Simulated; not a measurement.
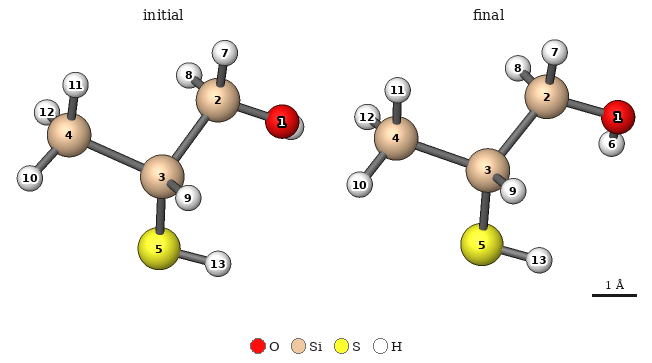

The structure of Si₃H₈SO before (left) and after (right) a relaxation, at one scale.

The picture is a ball-and-stick view, seen at a tilt.

The run prepares the start of a later molecular dynamics calculation, from a guessed geometry.

Theory: RKS PBE/STO-3G.

Input file:
```yaml
crystal:
  periodic: [false, false, false]
  atoms:
    - { symbol: O, position_ang: [-2.0842, 0.2081, 1.901] }
    - { symbol: Si, position_ang: [-0.782, -0.5183, 1.3052] }
    - { symbol: Si, position_ang: [0.2328, 0.7608, -0.3301] }
    - { symbol: Si, position_ang: [1.9971, -0.5908, -1.1363] }
    - { symbol: S, position_ang: [-1.1411, 1.3303, -1.8594] }
    - { symbol: H, position_ang: [-2.9868, -0.1028, 1.6125] }
    - { symbol: H, position_ang: [0.1696, -0.7762, 2.4414] }
    - { symbol: H, position_ang: [-1.1916, -1.7913, 0.7323] }
    - { symbol: H, position_ang: [0.8278, 2.0316, 0.3057] }
    - { symbol: H, position_ang: [2.7072, 0.0867, -2.1722] }
    - { symbol: H, position_ang: [2.8527, -0.9796, -0.0226] }
    - { symbol: H, position_ang: [1.3697, -1.8434, -1.6833] }
    - { symbol: H, position_ang: [-1.9509, 2.1501, -1.0795] }
basis:
  gaussian: { orbitals: STO-3G }
hamiltonian:
  xc: pbe
relax:
  f_tol: 0.02
  max_steps: 40
scf:
  lower_state_search: "off"
output:
  orbitals: {}
```

Run as
```bash
dft run input.yaml --threads 1 --pin off --max-ram 2048MiB --backend cpu --events-out ev --progress --plain --runs-dir out
```

Question: Describe what moved and what it gained.

Answer: The energy falls by 0.754 eV in 8 geometry steps. Largest force component: 2.8 eV/Å at the start, 0.014 eV/Å at the end. The atom that moves furthest after the best rigid fit is H6 (0.43 Å). By element the largest moves are H 0.43 Å, O 0.25 Å, Si 0.16 Å, S 0.12 Å. Some distances before and after: O1–Si2 1.606 → 1.742 Å, Si3–Si4 2.364 → 2.262 Å, Si3–H9 1.541 → 1.464 Å, Si2–H7 1.504 → 1.459 Å. Among the angles between lasting bonds that change: Si2–O1–H6 119.1° → 102.3°, Si2–Si3–Si4 104.6° → 111.8°, H10–Si4–H11 112.9° → 107.8°. Among other motions, groups turn about O1–Si2 by about 35°.

Limits of the set-up: STO-3G is a minimal basis, so the numbers are rough.

Timing: the PBE/STO-3G relaxation behind this (13 atoms in its input) took 24 s of wall time on one thread of Arm Neoverse V1, with a peak memory of 0.12 GiB. The host was shared with other jobs. The program was a development build.
